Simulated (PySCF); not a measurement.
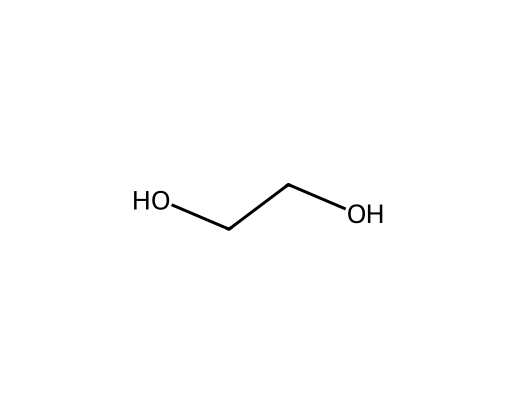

Skeletal drawing of a molecule.

Question: Write the SMILES.

Answer: OCCO

Question: Give the formula, hydrogens included.

Answer: C2H6O2.

Question: An optimisation with GFN2-xTB gave a structure of which point group?

Answer: C1. Other conformers may differ.

More results for the same structure follow; atom numbers are the same in all pictures, views and colours differ. The geometry was computed by an optimisation with GFN2-xTB. No frequency run is at hand to confirm it as a minimum.

Charges

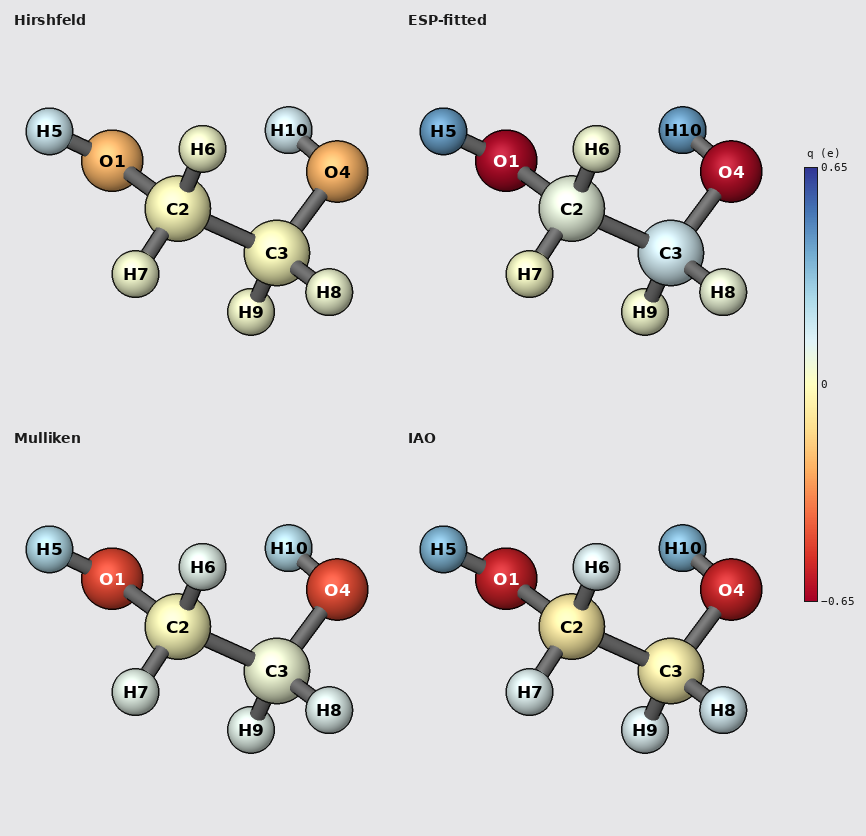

Atomic charges of one calculation by 4 schemes, on one colour scale. No frequency run is at hand to confirm it as a minimum. Level of theory: PBE0/pcSseg-1 (PySCF 2.14.0).

Question: On which atom do the schemes disagree most?

Answer: On O1 (from −0.62 to −0.23 e).

List the charges (e), one line for each set of equivalent atoms.

```
atom  Hirshfeld  ESP-fitted  Mulliken    IAO
  O1      −0.23       −0.62     −0.47  −0.56
  C2      −0.01        0.08     −0.01  −0.07
  C3       0.00        0.16      0.05  −0.05
  O4      −0.24       −0.61     −0.46  −0.55
  H5       0.17        0.41      0.23   0.36
  H6       0.03        0.05      0.10   0.12
  H7       0.04        0.02      0.10   0.12
  H8       0.05        0.06      0.11   0.15
  H9       0.03        0.04      0.10   0.12
 H10       0.15        0.41      0.23   0.35
```

NMR shielding

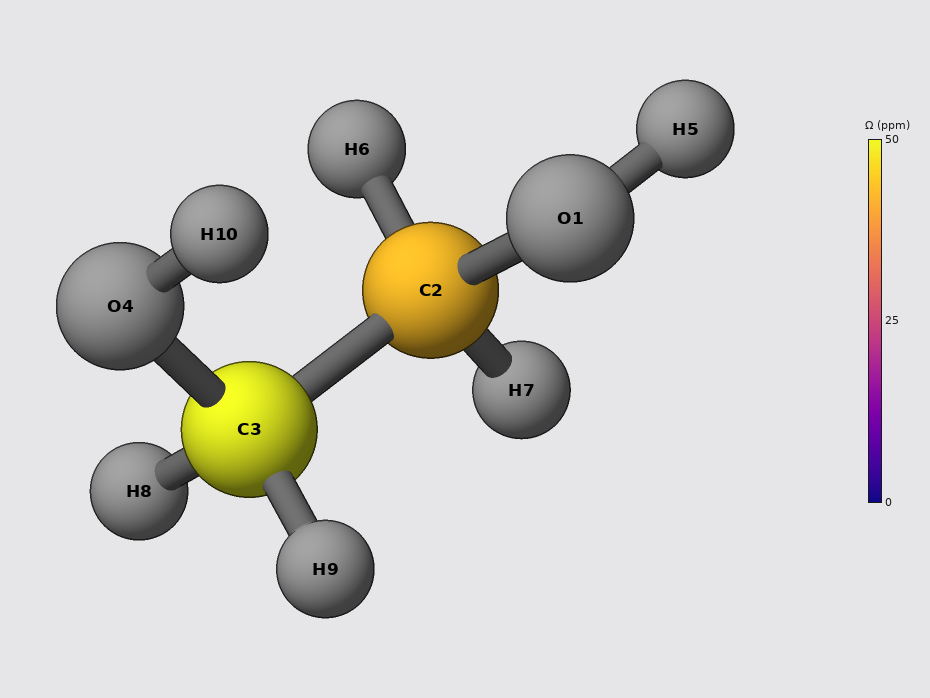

The C atoms are coloured by the span of their shielding tensor. No frequency run is at hand to confirm it as a minimum. Properties computed with GIAO PBE0/pcSseg-1 NMR shielding, non-relativistic, gas phase (PySCF 2.14.0). Principal shieldings σ11 ≤ σ22 ≤ σ33, span Ω = σ33 − σ11, skew κ = 3(σiso − σ22)/Ω.

Question: Which C atom has the most anisotropic shielding?

Answer: C3, with a span of 50 ppm.

Give the shielding tensors of the C atoms.

| atom | σ11 | σ22 | σ33 | σiso | Ω | κ |
| --- | --- | --- | --- | --- | --- | --- |
| C2 | 100.6 | 106.9 | 143.8 | 117.1 | 43.2 | 0.71 |
| C3 | 99.1 | 109.7 | 149.1 | 119.3 | 50.0 | 0.57 |

Shieldings and span in ppm.

Electronic properties

No frequency run is at hand to confirm it as a minimum. Method: B3LYP/pcJ-1, gas phase (PySCF 2.14.0).

Question: Estimate the dipole moment.

Answer: 2.65 D.

Question: Give the HOMO–LUMO gap at this level.

Answer: 8.15 eV.

Question: Estimate the HOMO energy (Kohn–Sham orbital).

Answer: −7.34 eV.

Mulliken values depend strongly on the basis set and can even reverse the polarity of a bond.

Wall time of the runs with 10 atoms in the input: PBE0/pcSseg-1 NMR shielding, 4.4 s; B3LYP/pcJ-1 indirect spin-spin coupling, 7.1 s. They ran on one thread (processor not recorded). This isn't a like-for-like benchmark.
